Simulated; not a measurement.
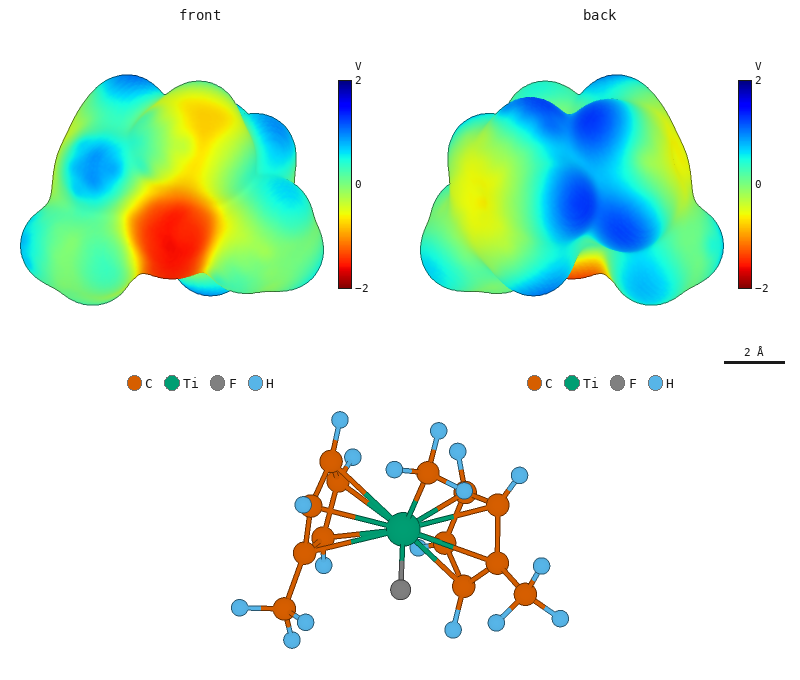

The picture shows: C$_{13}$H$_{17}$FTi (SMILES C[C]12[CH]3[CH]4[CH]5[CH]1[Ti]45321678([CH3])([F])[CH]2[CH]1[CH]6[C]7(C)[CH]28). The electrostatic potential painted on the density surface at 0.002 e/bohr³, seen from the front and from behind; the colour scale runs from red (negative) to blue (positive). The bare structure is drawn below in the same view.

Geometry: PBE0-D4/def2-TZVP.

These are results of an electronic-structure code, RKS PBE0-D4/def2-TZVPP, not measurements.

Input file:

```
crystal:
  periodic: [false, false, false]
  atoms:
    - {symbol: C, position_ang: [-3.218209, 0.213405, -1.038882]}
    - {symbol: C, position_ang: [-1.917158, 0.925307, -1.145302]}
    - {symbol: C, position_ang: [-0.876357, 0.642608, -2.054850]}
    - {symbol: C, position_ang: [0.179998, 1.560971, -1.833061]}
    - {symbol: C, position_ang: [-0.184515, 2.375124, -0.752227]}
    - {symbol: C, position_ang: [-1.471528, 1.974089, -0.323946]}
    - {symbol: Ti, position_ang: [0.054187, 0.150346, 0.064075]}
    - {symbol: C, position_ang: [0.645451, 1.346365, 1.757159]}
    - {symbol: F, position_ang: [-1.287426, -0.696107, 0.961695]}
    - {symbol: C, position_ang: [2.269712, -0.351268, -0.624712]}
    - {symbol: C, position_ang: [1.410621, -1.205257, -1.344794]}
    - {symbol: C, position_ang: [0.787774, -2.067485, -0.424852]}
    - {symbol: C, position_ang: [1.273651, -1.776611, 0.869685]}
    - {symbol: C, position_ang: [0.866418, -2.447185, 2.133505]}
    - {symbol: C, position_ang: [2.184862, -0.710728, 0.736167]}
    - {symbol: H, position_ang: [-4.034752, 0.856435, -1.379222]}
    - {symbol: H, position_ang: [-3.416258, -0.075867, -0.005642]}
    - {symbol: H, position_ang: [-3.224896, -0.689752, -1.650803]}
    - {symbol: H, position_ang: [-0.909660, -0.120577, -2.818281]}
    - {symbol: H, position_ang: [1.103379, 1.612996, -2.388059]}
    - {symbol: H, position_ang: [0.412685, 3.159105, -0.314014]}
    - {symbol: H, position_ang: [-2.009349, 2.375112, 0.522190]}
    - {symbol: H, position_ang: [-0.167201, 2.027569, 2.015691]}
    - {symbol: H, position_ang: [0.802593, 0.664966, 2.597161]}
    - {symbol: H, position_ang: [1.556401, 1.931992, 1.610628]}
    - {symbol: H, position_ang: [2.885452, 0.434348, -1.035162]}
    - {symbol: H, position_ang: [1.246197, -1.189746, -2.410722]}
    - {symbol: H, position_ang: [0.028646, -2.800567, -0.657527]}
    - {symbol: H, position_ang: [1.237685, -1.903792, 3.003601]}
    - {symbol: H, position_ang: [-0.221385, -2.503552, 2.206024]}
    - {symbol: H, position_ang: [1.265607, -3.464357, 2.179386]}
    - {symbol: H, position_ang: [2.727366, -0.247884, 1.545082]}
basis:
  gaussian: {orbitals: def2-TZVPP}
hamiltonian: {xc: pbe0, dispersion: d4}
output: {orbitals: {seedname: orbitals}}
```

Launched as:

```sh
dft run in.yaml --threads 11 --pin off --events-out ev --progress --plain --max-ram 110592MiB --backend cuda --devices 0, --max-vram 75GiB
```

### Where is the surface potential most negative and most positive?

The most negative region (about −1.5 V) lies over F9, the most positive (about +1.3 V) over H19, H20, H26 and H27.

The PBE0-D4/def2-TZVPP single point behind this (32 atoms in its input) took 4.6 s of wall time on one NVIDIA H100 GPU, with 11 threads of AMD EPYC 7R13. The host was shared, so the time is rough. The program was a development build.
